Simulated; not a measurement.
# The I–V curve of a NbC/WS2/TaN junction, part 4 of 6

Wanted: I(V) for NbC/WS2/TaN. The lower electrode is NbC rock salt(111), the upper one TaN rock salt(111); the barrier is WS2 2H layers (two layers in the relaxed core). In the first transport cell, after relaxation, the nearest pair of electrode and barrier is C–S at 3.21 Å, at a slant, too long for a bond, at the lower face and Ta–S at 2.47 Å, along the normal, at the upper one. A gap without bonds adds to the barrier. All share a net of side 3.182 Å, which strains the lower electrode by +0.0 %, the upper one by +1.8 % and the barrier by +0.4 %, against typed lattice constants near PBE's. The first steps treat the bulk electrodes alone.

PBE+D3(BJ) DFT, plane waves, PAW files (the session's first sound run).

So far. Step 4 (Relaxing the interfaces): The largest force component on a free atom ends at 0.012 eV/Å. At one or more of this run's solves the program warned of density in the dipole ramp over its bound, where dipole, forces and levels can be off.

## 5. Current under bias

This step: PBE DFT, plane waves, PAW files; current against voltage, self-consistent between two reservoirs.

System of this step: NbC/WS2/TaN. The cell holds 40 atoms: 9 C, 8 Nb, 4 S, 2 W, 9 Ta and 8 N. Its edges and angles: a = 3.182 Å, b = 3.182 Å, c = 67.965 Å, α = 90.0°, β = 90.0°, γ = 120.0°. Regions: left electrode, 17 atoms (9 C and 8 Nb); barrier, 6 atoms (4 S and 2 W); right electrode, 17 atoms (9 Ta and 8 N). Vacuum lies along c.

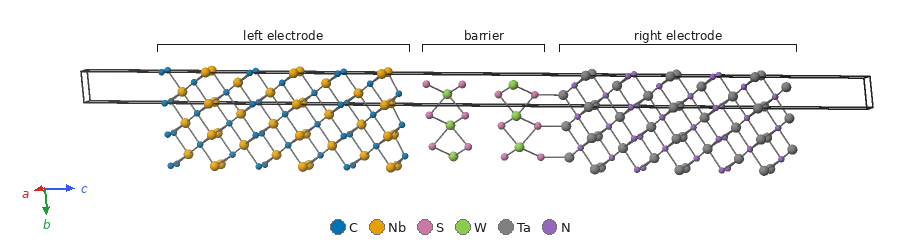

The cell of this step (carbon blue, niobium orange, sulfur pink, tungsten green, tantalum grey, nitrogen purple). Bonds to atoms that aren't drawn are left out. 1×3×1 cells are drawn. Some periodic images of atoms are drawn too.

Under bias the potential drop changes the barrier, so density and potential are solved anew at each voltage between two reservoirs. The leads must hold the reservoirs as well as the screening charge.

File input.yaml:

```yaml
crystal:
  lattice:
    - [3.182, 0.0, 0.0]
    - [-1.591, 2.7556928348, 0.0]
    - [0.0, 0.0, 67.9651305533]
  atoms:
    - { symbol: C, position: [0.0, 0.0, 0.1029939903] }
    - { symbol: Nb, position: [0.33333333, 0.66666667, 0.1217401491] }
    - { symbol: C, position: [0.66666667, 0.33333333, 0.1404863079] }
    - { symbol: Nb, position: [0.0, 0.0, 0.1592324666] }
    - { symbol: C, position: [0.33333333, 0.66666667, 0.1779786254] }
    - { symbol: Nb, position: [0.66666667, 0.33333333, 0.1967247842] }
    - { symbol: C, position: [0.0, 0.0, 0.2154709429] }
    - { symbol: Nb, position: [0.33333333, 0.66666667, 0.2342171017] }
    - { symbol: C, position: [0.66666667, 0.33333333, 0.2529632605] }
    - { symbol: Nb, position: [0.0, 0.0, 0.2717094192] }
    - { symbol: C, position: [0.33333333, 0.66666667, 0.290455578] }
    - { symbol: Nb, position: [0.66666667, 0.33333333, 0.3092017367] }
    - { symbol: C, position: [0.0, 0.0, 0.3279478955] }
    - { symbol: Nb, position: [0.33333333, 0.66666667, 0.3466940543] }
    - { symbol: C, position: [0.66666667, 0.33333333, 0.365440213] }
    - { symbol: Nb, position: [0.0, 0.0, 0.3841863718] }
    - { symbol: C, position: [0.33333333, 0.66666667, 0.3983652438] }
    - { symbol: S, position: [0.66666667, 0.33333333, 0.4371586665] }
    - { symbol: W, position: [0.33333333, 0.66666667, 0.4602210449] }
    - { symbol: S, position: [0.66666667, 0.33333333, 0.4831814429] }
    - { symbol: S, position: [0.33333333, 0.66666667, 0.5254600584] }
    - { symbol: W, position: [0.66666667, 0.33333333, 0.5484008727] }
    - { symbol: S, position: [0.33333333, 0.66666667, 0.5718533509] }
    - { symbol: Ta, position: [0.33333333, 0.66666667, 0.6082307794] }
    - { symbol: "N", position: [0.66666667, 0.33333333, 0.6266457572] }
    - { symbol: Ta, position: [0.0, 0.0, 0.6446697741] }
    - { symbol: "N", position: [0.33333333, 0.66666667, 0.6626937909] }
    - { symbol: Ta, position: [0.66666667, 0.33333333, 0.6807178077] }
    - { symbol: "N", position: [0.0, 0.0, 0.6987418245] }
    - { symbol: Ta, position: [0.33333333, 0.66666667, 0.7167658414] }
    - { symbol: "N", position: [0.66666667, 0.33333333, 0.7347898582] }
    - { symbol: Ta, position: [0.0, 0.0, 0.752813875] }
    - { symbol: "N", position: [0.33333333, 0.66666667, 0.7708378919] }
    - { symbol: Ta, position: [0.66666667, 0.33333333, 0.7888619087] }
    - { symbol: "N", position: [0.0, 0.0, 0.8068859255] }
    - { symbol: Ta, position: [0.33333333, 0.66666667, 0.8249099423] }
    - { symbol: "N", position: [0.66666667, 0.33333333, 0.8429339592] }
    - { symbol: Ta, position: [0.0, 0.0, 0.860957976] }
    - { symbol: "N", position: [0.33333333, 0.66666667, 0.8789819928] }
    - { symbol: Ta, position: [0.66666667, 0.33333333, 0.8970060097] }
kpoints:
  mp_grid: { grid: [12, 12, 1] }
scf:
  occupations: { method: fermi_dirac, width: 0.1 }
  max_iter: 150
hamiltonian:
  xc: pbe
output:
  current_voltage:
    bias: [0.2, 1.0, -0.2, -1.0]
    kmesh: [18, 18]
    leads: [[7, 9], [31, 33]]
    electrode_ends: [16, 23]
  write_potential: true
  write_density: true
  volumetric_format: npy
  elf: true
```

Run with:

```sh
$ dft run input.yaml --threads 4 --pin off --max-ram 16384MiB --backend cpu --events-out ev --progress --plain --runs-dir out
```

Numbers of over 12 decimals in the logs are rounded to 6 here.

The program printed:

```text
[...]
Crystal: 40 atoms, lattice volume = 595.960 Å³
Basis set: ecut = 420 eV, 11723 PW (Γ)
Bands: 215, of which v1, the nominal top of the filled ones, is band 175 counted from 1 (174 counted from 0)
Symmetry: 6 space group operations
[...]
k-points: 19 of 144 (time reversal used)
[...]
SCF iter   1: F=—  HF=-155536.404568 eV  |F-HF|=—  |Δ(HF+E_count)|=         —  Δρ=1.54e-2  dr2=2.11e2  ethr=1.77e-3  ⟨swp⟩=7.6  Hψ=19450  notcnv=0
[...]
SCF iter  15: F=-155535.455711 eV  HF=-155535.455711 eV  |F-HF|=7.03e-8  |Δ(HF+E_count)|=   5.06e-8  Δρ=8.87e-7  dr2=7.36e-8  ethr=2.87e-11  ⟨swp⟩=10.9  Hψ=14222  notcnv=0
SCF 1 converged in 15 iterations: F = -155535.455711 eV  dr2 = 7.36e-8
[...]
bias +0 V, iteration  1: dr2 7.19e-2 eV, mean Fermi level 13.4773 eV
bias +0 V, iteration  2: dr2 2.24e-3 eV, mean Fermi level 13.4814 eV
bias +0 V, iteration  3: dr2 3.55e-4 eV, mean Fermi level 13.4817 eV
bias +0 V, iteration  4: dr2 2.18e-4 eV, mean Fermi level 13.4813 eV
bias +0 V, iteration  5: dr2 1.38e-5 eV, mean Fermi level 13.4817 eV
bias +0 V, iteration  6: dr2 3.28e-6 eV, mean Fermi level 13.4817 eV
bias +0 V, iteration  7: dr2 7.80e-7 eV, mean Fermi level 13.4818 eV
bias +0 V, iteration  8: dr2 1.16e-7 eV, mean Fermi level 13.4818 eV
bias +0 V, iteration  9: dr2 9.84e-9 eV, mean Fermi level 13.4818 eV
bias +0.2 V, iteration  1: dr2 5.31e1 eV, mean Fermi level 13.4826 eV
bias +0.2 V, iteration  2: dr2 1.12e1 eV, mean Fermi level 13.4835 eV
bias +0.2 V, iteration  3: dr2 1.58e-2 eV, mean Fermi level 13.4854 eV
bias +0.2 V, iteration  4: dr2 8.41e-4 eV, mean Fermi level 13.4850 eV
bias +0.2 V, iteration  5: dr2 2.43e-4 eV, mean Fermi level 13.4852 eV
bias +0.2 V, iteration  6: dr2 1.53e-5 eV, mean Fermi level 13.4850 eV
bias +0.2 V, iteration  7: dr2 2.71e-6 eV, mean Fermi level 13.4849 eV
bias +0.2 V, iteration  8: dr2 3.99e-7 eV, mean Fermi level 13.4849 eV
bias +0.2 V, iteration  9: dr2 1.00e-7 eV, mean Fermi level 13.4849 eV
bias +0.2 V, iteration 10: dr2 1.34e-8 eV, mean Fermi level 13.4849 eV
bias +1 V, iteration  1: dr2 4.53e2 eV, mean Fermi level 13.5099 eV
bias +1 V, iteration  2: dr2 1.29e2 eV, mean Fermi level 13.5082 eV
bias +1 V, iteration  3: dr2 2.08e0 eV, mean Fermi level 13.5111 eV
bias +1 V, iteration  4: dr2 1.06e-1 eV, mean Fermi level 13.5153 eV
bias +1 V, iteration  5: dr2 1.44e-2 eV, mean Fermi level 13.5202 eV
bias +1 V, iteration  6: dr2 2.38e-3 eV, mean Fermi level 13.5210 eV
bias +1 V, iteration  7: dr2 6.39e-4 eV, mean Fermi level 13.5212 eV
bias +1 V, iteration  8: dr2 1.40e-4 eV, mean Fermi level 13.5211 eV
bias +1 V, iteration  9: dr2 3.54e-5 eV, mean Fermi level 13.5211 eV
bias +1 V, iteration 10: dr2 6.10e-6 eV, mean Fermi level 13.5211 eV
bias +1 V, iteration 11: dr2 7.93e-7 eV, mean Fermi level 13.5210 eV
bias +1 V, iteration 12: dr2 1.51e-7 eV, mean Fermi level 13.5210 eV
bias +1 V, iteration 13: dr2 3.12e-8 eV, mean Fermi level 13.5210 eV
bias -0.2 V, iteration  1: dr2 5.68e-2 eV, mean Fermi level 13.4756 eV
bias -0.2 V, iteration  2: dr2 2.04e-3 eV, mean Fermi level 13.4792 eV
bias -0.2 V, iteration  3: dr2 3.69e-4 eV, mean Fermi level 13.4798 eV
bias -0.2 V, iteration  4: dr2 4.36e-5 eV, mean Fermi level 13.4801 eV
bias -0.2 V, iteration  5: dr2 7.56e-6 eV, mean Fermi level 13.4800 eV
bias -0.2 V, iteration  6: dr2 5.90e-7 eV, mean Fermi level 13.4800 eV
bias -0.2 V, iteration  7: dr2 1.38e-7 eV, mean Fermi level 13.4800 eV
bias -0.2 V, iteration  8: dr2 2.77e-8 eV, mean Fermi level 13.4800 eV
[...]
bias -1 V, iteration  5: dr2 4.11e-1 eV, mean Fermi level 13.4682 eV
bias -1 V, iteration  6: dr2 1.79e-1 eV, mean Fermi level 13.4699 eV
bias -1 V, iteration  7: dr2 4.18e-2 eV, mean Fermi level 13.4708 eV
bias -1 V, iteration  8: dr2 7.85e-3 eV, mean Fermi level 13.4728 eV
bias -1 V, iteration  9: dr2 1.68e-3 eV, mean Fermi level 13.4739 eV
bias -1 V, iteration 10: dr2 2.90e-4 eV, mean Fermi level 13.4745 eV
bias -1 V, iteration 11: dr2 2.78e-4 eV, mean Fermi level 13.4743 eV
bias -1 V, iteration 12: dr2 1.94e-5 eV, mean Fermi level 13.4746 eV
bias -1 V, iteration 13: dr2 3.18e-6 eV, mean Fermi level 13.4748 eV
bias -1 V, iteration 14: dr2 2.17e-6 eV, mean Fermi level 13.4749 eV
bias -1 V, iteration 15: dr2 1.63e-7 eV, mean Fermi level 13.4749 eV
bias -1 V, iteration 16: dr2 3.42e-8 eV, mean Fermi level 13.4749 eV
transmission: 196 of 1924 steps passed
transmission: 388 of 1924 steps passed
[...]
transmission: 1924 of 1924 steps passed
WARN: The output density's exchange-correlation potential varies sharply where the density is thin. Do not read a vacuum level from v_tot or v_xc, or from such a field of the output density. On a cell that repeats whose density bears no net charge and no dipole along the vacuum's axis use v_es (v_loc + v_h of the components); under efield.dipole_correction with no amplitude use v_es + v_field, which holds any externa [...]
SCF converged after 15 iterations
Free energy (F): -155535.455711 eV
[...]
Internal energy: -155534.942354 eV  (E = F + TS)
E sigma→0 (E₀):  -155535.199032 eV
Entropy (-TS):   -0.513357 eV (-12.834 meV/atom)
Fermi energy:    13.478690 eV
[...]
--- Band table (eV; the first three rows and the last of 19) ---
  k-point 0: bands = [... 171 lower, 12.7393, 12.7393, 12.7532, 12.9723, 12.9723, 13.1640, 13.2747, 13.2747, ... 36 higher]
  k-point 1: bands = [... 171 lower, 12.6031, 12.7233, 12.8168, 12.8758, 13.0367, 13.1271, 13.1372, 13.3589, ... 36 higher]
  k-point 2: bands = [... 171 lower, 12.7840, 12.9068, 12.9609, 12.9858, 13.0245, 13.2450, 13.2654, 13.3068, ... 36 higher]
  k-point 18: bands = [... 171 lower, 13.2589, 13.5618, 13.5716, 13.6167, 14.0419, 14.1949, 14.2201, 14.2293, ... 36 higher]
--- Current–voltage curve ---
  leads      : [7, 9] from 7.00 to 26.11 and [31, 33] from 42.59 to 60.97 Å, reservoirs outside 19.16 and 49.27
  electrodes : end at 27.07 and 41.34 Å
  density    : 281 bands, filled at a thermal energy of 1.000e-1 eV; current at 300 K
  bias (V)   current (A)   every other point   every other energy   edges, levels   drop (V)   electrons moved   misfit (meV)   iterations
        +0      0.0000e0            0.0000e0             0.0000e0        0.0000e0     +0.000            0.00e0           29.4   9
      +0.2     2.5354e-8           2.4202e-8            2.5355e-8      1.8325e-12     +0.198           3.08e-3           29.1   10
        +1     3.2637e-7           3.6591e-7            3.1960e-7      5.1402e-11     +0.988           1.01e-2           33.0   13
      -0.2    -1.1765e-8          -7.7376e-9           -1.1749e-8      4.0478e-13     -0.198          -3.55e-3           28.2   8
        -1    -8.5848e-8          -6.1637e-8           -8.9697e-8      9.8428e-12     -0.990          -1.81e-2           27.9   16
  At 0 V the conductance is 6.1871e-8 S, 7.0560e11 S/m².
  At 1 V, more electrons lie in bound states, which couple to no lead and are filled by their side, than have moved since 0 V: before a thin film that holds them the field can be low. See output.current_voltage.electrode_ends.
```

The job ended after 41 min (4 threads of Arm Neoverse V1, shared host; peak memory 5.9 GiB; 2.6 h of CPU time).

In the SCF lines HF is the Harris–Foulkes energy and dr2 the Hartree energy of the density residual, in eV; the loop may stop once dr2 is under the threshold and the program's other checks hold. Hψ counts applications of the Hamiltonian.

This run has no spin polarisation although its electron count is odd.

This step gave:

| Quantity | Value |
| --- | --- |
| free energy | -155535.4557 eV |
| Fermi energy | 13.48 eV |
| conductance at zero bias | 7.06e11 S/m² |

Checks by voltage:

```csv
bias (V),current density (ampere/m²),current on every other mesh point (ampere),drop across the junction (V),electrons moved,electrons in bound states,"misfit, lower lead (eV)","misfit, upper lead (eV)",iterations
-1,-9.79e11,-6.16e-8,-0.9902,-0.01811,5.78e-4,0.02532,0.02785,16
-0.2,-1.34e11,-7.74e-9,-0.198,-0.00355,1.42e-4,0.02811,0.02815,8
0,0,0,0,0,0,0.02942,0.0282,9
0.2,2.89e11,2.42e-8,0.1978,0.003083,4.74e-4,0.02915,0.02682,10
1,3.72e12,3.66e-7,0.9876,0.01011,0.02232,0.02783,0.03303,13
```

Cell area 8.769 Å^2. Table of current through one cell by bias:

```csv
bias (V),current through one cell (nA)
-1.000,-85.8
-0.200,-11.8
0.000,0
0.200,25.4
1.000,326
```

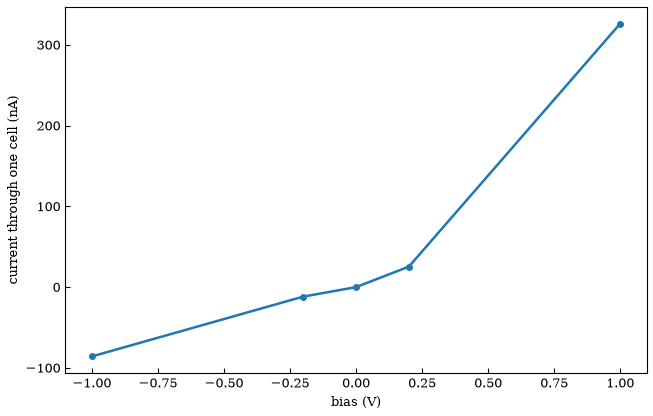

Current through one cell against bias.

Bias 0 V. Transmission and channels, zone mean against energy, zero at the mean Fermi level:

```csv
energy (eV),transmission,"channels, left","channels, right"
-0.259,0.00211,1.15,1.85
-0.233,0.0129,1.13,1.89
-0.207,0.00363,1.18,1.85
-0.181,0.00759,1.22,1.78
-0.155,0.00367,1.22,1.78
-0.129,0.00219,1.22,1.76
-0.103,9.8e-4,1.22,1.76
-0.078,0.00114,1.26,1.83
-0.052,0.00215,1.30,1.91
-0.026,7.4e-4,1.28,1.93
0.000,5.2e-4,1.31,1.85
0.026,5.1e-4,1.31,1.89
0.052,4.9e-4,1.31,1.87
0.078,5.1e-4,1.33,1.89
0.103,5.2e-4,1.33,1.93
0.129,5.2e-4,1.37,1.83
0.155,4.9e-4,1.33,1.85
0.181,5.1e-4,1.33,1.99
0.207,5.5e-4,1.33,1.95
0.233,5.4e-4,1.33,1.91
0.259,4.9e-4,1.33,1.80
```

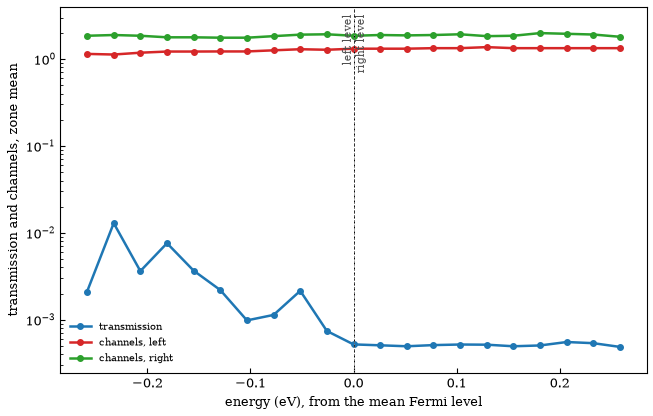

Transmission and channels, zone mean against energy.

Bias 1 V. Transmission and channels, zone mean against energy, zero at the mean Fermi level:

```csv
energy (eV),transmission,"channels, left","channels, right"
-0.776,0.00492,0.725,1.89
-0.672,0.00981,0.716,1.81
-0.620,0.0222,0.787,1.78
-0.595,0.0151,0.769,1.76
-0.491,0.00707,0.935,1.89
-0.414,0.00576,0.948,1.89
-0.310,0.0285,0.948,1.96
-0.233,0.00316,0.929,1.88
-0.181,0.0119,0.985,1.91
-0.129,0.00770,1.11,1.99
-0.052,0.00317,1.15,2.14
0.000,0.00293,1.11,2.15
0.052,0.00142,1.08,2.10
0.129,0.00119,1.11,1.99
0.233,0.00134,1.15,2.17
0.310,0.00155,1.22,2.25
0.414,0.00182,1.22,2.40
0.491,0.00188,1.28,2.38
0.595,0.00230,1.33,2.49
0.672,0.00257,1.33,2.62
0.776,0.00324,1.33,2.88
```

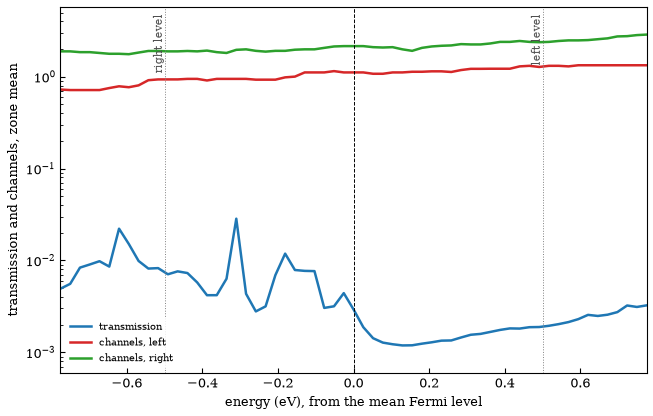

Transmission and channels, zone mean against energy.

Bias -1 V. Transmission and channels, zone mean against energy, zero at the mean Fermi level:

```csv
energy (eV),transmission,"channels, left","channels, right"
-0.750,0.00290,1.15,1.41
-0.698,0.00123,1.18,1.48
-0.595,6.2e-4,1.22,1.54
-0.517,0.0108,1.31,1.57
-0.491,0.00152,1.31,1.61
-0.439,0.00865,1.31,1.61
-0.388,0.00123,1.33,1.57
-0.310,0.00614,1.33,1.69
-0.207,6.7e-4,1.33,1.74
-0.103,3.2e-4,1.47,1.76
0.000,2.8e-4,1.47,1.80
0.103,2.8e-4,1.45,1.78
0.207,3.1e-4,1.60,1.89
0.310,4.1e-4,1.65,1.81
0.336,0.00183,1.65,1.78
0.388,4.4e-4,1.67,1.76
0.491,6.0e-4,1.77,1.89
0.595,0.00103,1.73,1.93
0.672,0.00142,1.73,1.96
0.698,0.00154,1.73,1.95
```

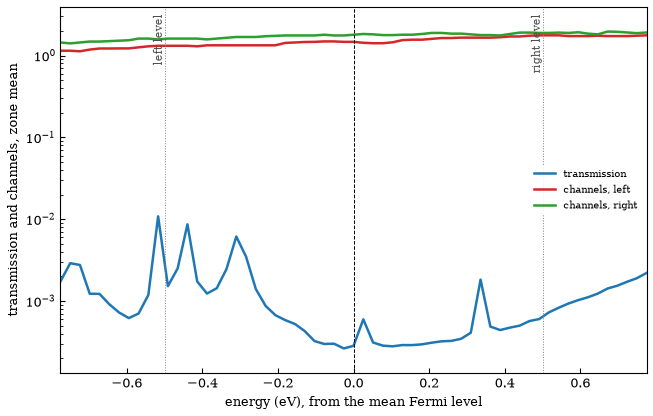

Transmission and channels, zone mean, plotted against energy.

Hartree potential energy less that at 0 V, planar mean against z:

```csv
z (Å),0.2 V (eV),1 V (eV),-0.2 V (eV),-1 V (eV)
0,-0.00426,-0.00307,0.007,0.0398
10,0.103,0.539,-0.101,-0.503
20,0.103,0.536,-0.100,-0.500
30,0.0540,0.0676,-0.0725,-0.376
40,-0.0923,-0.442,0.0933,0.468
50,-0.0933,-0.443,0.0979,0.492
60,-0.0981,-0.463,0.0981,0.493
```

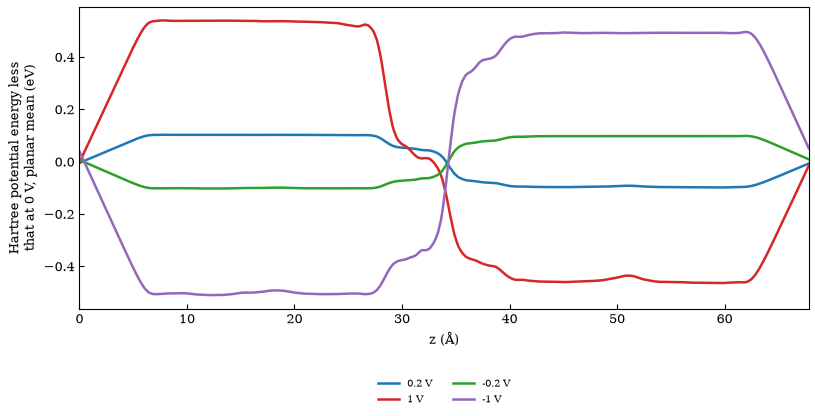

Hartree potential energy less that at 0 V, planar mean against z.

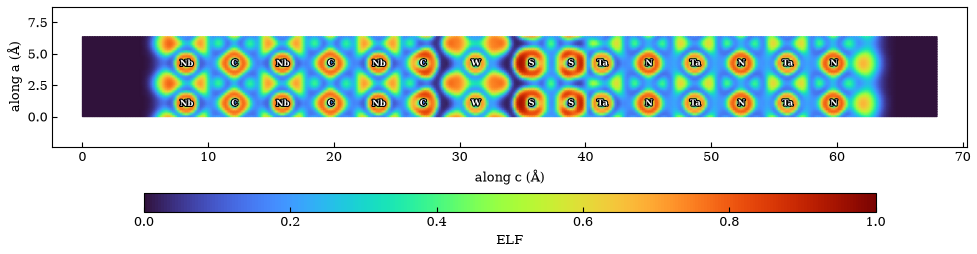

ELF in the ca plane at fractional y = 0.667, with atoms of Nb and C and W and S and Ta and N within 0.2 Å of it. It is the smooth field of the valence electrons, not physical close to the nuclei.

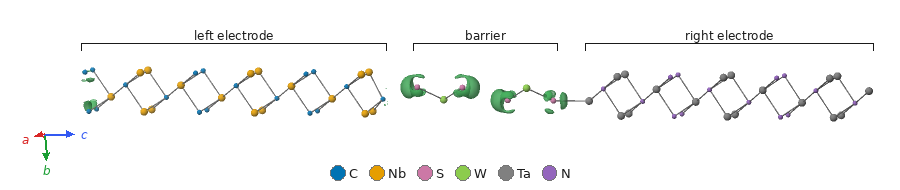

Surface of ELF = 0.85. Bonds to atoms that aren't drawn are left out.

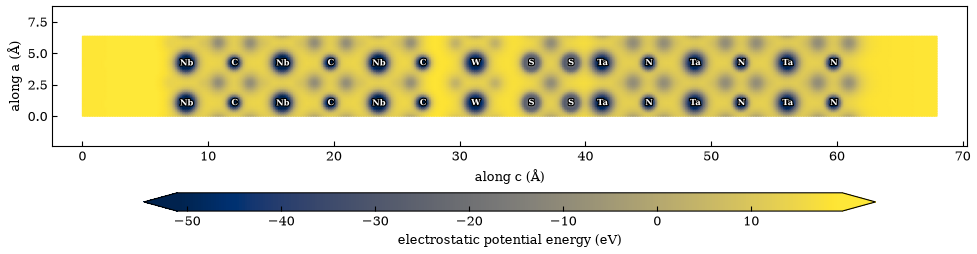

Electrostatic potential energy in the ca plane at fractional y = 0.667, with atoms of Nb and C and W and S and Ta and N within 0.2 Å of it. With pseudopotentials it is smooth inside the atoms' cores, unlike the true potential.

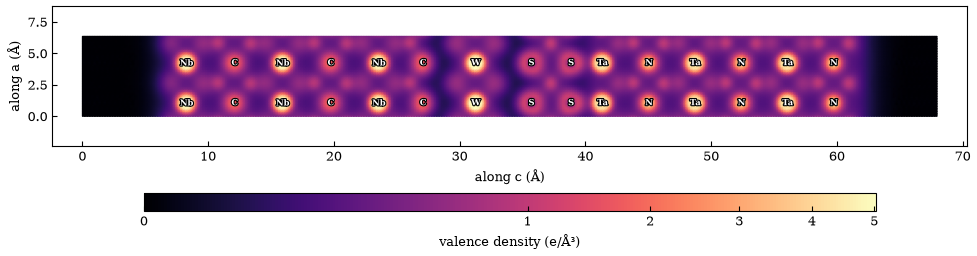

Valence density in the ca plane at fractional y = 0.667, with atoms of Nb and C and W and S and Ta and N within 0.2 Å of it. It is the smooth field of the valence electrons, not physical close to the nuclei. The colour scale is stretched toward low values.

All 5 points reached self-consistency. On every other mesh point the currents change by up to 34 %. The leads' potential repeats within 33 meV.

(Part 4 of 6 ends here.)

[Logs are printed without paths, hosts, clocks, repeated set-up lines and the standing remarks that a program may print on its own settings, such as how far it seeks lower states.]

[Hosts, paths, dates, database ids (printed as entryN), source tags and the programs' standing remarks are cut or masked in the printed files.]
